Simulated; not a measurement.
**Zr2Si2C: what a guessed cell relaxes into**

Where does this trial cell of Zr2Si2C go when cell and atoms are let free?

Program: an electronic-structure code. Level of theory: DFT PBE, scalar-relativistic, plane waves, PAW. These are calculated values, not measurements.

### 1 Starting point

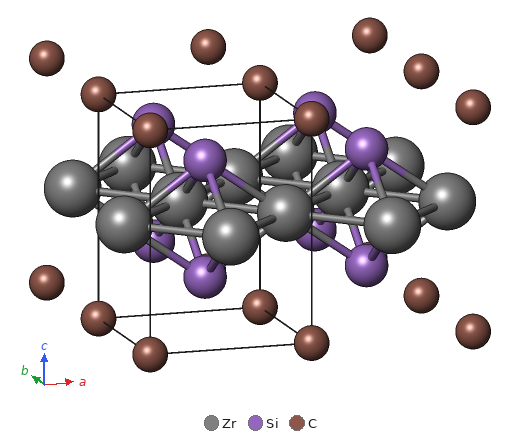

The starting structure, seen slightly off an axis (zirconium grey, silicon purple, carbon brown). 2×2×1 cells are drawn. Atoms on the faces are drawn again on the opposite ones.

Structure file:

```
CELL_PARAMETERS angstrom
3.96281 0.00000 0.00000
0.00000 3.96281 0.00000
0.00000 0.00000 5.37544
ATOMIC_POSITIONS crystal
Zr 0.00000 0.50000 0.50000
Zr 0.50000 0.00000 0.50000
Si 0.50000 0.50000 0.24000
Si 0.50000 0.50000 0.76000
C 0.00000 0.00000 0.00000
```

A structure generator made this guess: species swapped into a database cell of CeMg2Si2 (P4/mmm, No. 123), with C on the Ce sites and Zr on the Mg sites. The dimensions are guesses.

### 2 Probe: one point on a coarse mesh

input.yaml reads:

```yaml
crystal:
  lattice:
    - [3.96281085, 0.0, 0.0]
    - [0.0, 3.96281085, 0.0]
    - [0.0, 0.0, 5.37543625]
  atoms:
    - { symbol: Zr, position: [0.0, 0.5, 0.5] }
    - { symbol: Zr, position: [0.5, 0.0, 0.5] }
    - { symbol: Si, position: [0.5, 0.5, 0.23999999] }
    - { symbol: Si, position: [0.5, 0.5, 0.76000001] }
    - { symbol: C, position: [0.0, 0.0, 0.0] }
basis:
  ecutwfc: 420
kpoints:
  mp_grid: { grid: [4, 4, 4] }
hamiltonian:
  xc: pbe
scf:
  occupations: { method: gaussian, width: 0.1 }
  lower_state_search: "off"
output:
  forces: true
  stress: true
  eigenvalues: true
```

Command:

```
> dft run input.yaml --threads 1 --pin off --max-ram 2560MiB --backend cpu --events-out ev --progress --plain --runs-dir out
```

The program printed, cut to the lines that bear on the results:

```text
Warning: RAYON_NUM_THREADS=1 ignored (pool sized by the plan → 1); use --threads N
[...]
Pseudopotentials: kind: paw
Pseudopotential: Zr, paw, valence charge 12, recommended cutoff 420 eV (normal), Zr.paw
Pseudopotential: Si, paw, valence charge 4, recommended cutoff 420 eV (normal), Si.paw
Pseudopotential: C, paw, valence charge 4, recommended cutoff 420 eV (normal), C.paw
Functional definition: PBE
[...]
Crystal: 5 atoms, lattice volume = 84.415 Å³
Basis set: ecut = 420 eV, 1649 PW (Γ), exchange–correlation on 54×54×72 points (8 copies of the dense FFT grid, shifted against one another)
Bands: 23, of which v1, the nominal top of the filled ones, is band 18 counted from 1 (17 counted from 0)
Symmetry: 16 space group operations
[...]
SCF converged after 7 iterations
Free energy (F): -9880.664218 eV
[...]
E sigma→0 (E₀):  -9880.656826 eV
Entropy (-TS):   -0.014784 eV (-2.957 meV/atom)
Fermi energy:    11.400077 eV
[...]
--- Forces (eV/Å), atoms counted from 1 ---
  atom   1  Zr     0.00000000     0.00000000     0.00000000
  atom   2  Zr     0.00000000    -0.00000000     0.00000000
  atom   3  Si     0.00000000     0.00000000    -6.73108928
  atom   4  Si     0.00000000     0.00000000     6.73108928
  atom   5  C     -0.00000000    -0.00000000     0.00000000
[...]
--- Stress (GPa, compression-positive) ---
       38.786056       0.000000       0.000000
        0.000000      38.786056       0.000000
        0.000000       0.000000      14.689370
  P = ⅓ Tr σ = 30.7538 GPa (307.538 kbar)
--- Band table (eV; the first three rows and the last of 18) ---
[... band rows left out ...]
[...]
```

Wall time 1.1 s (1 thread of AMD EPYC 9R45 (Zen 5), shared host); peak memory 0.38 GiB.

The probe gives pressure 30.8 GPa, largest force 6.73 eV/Å, gap on this mesh none (metal). A guess like this is first relaxed loosely on the coarse mesh.

(Continued in part 2 of 3.)
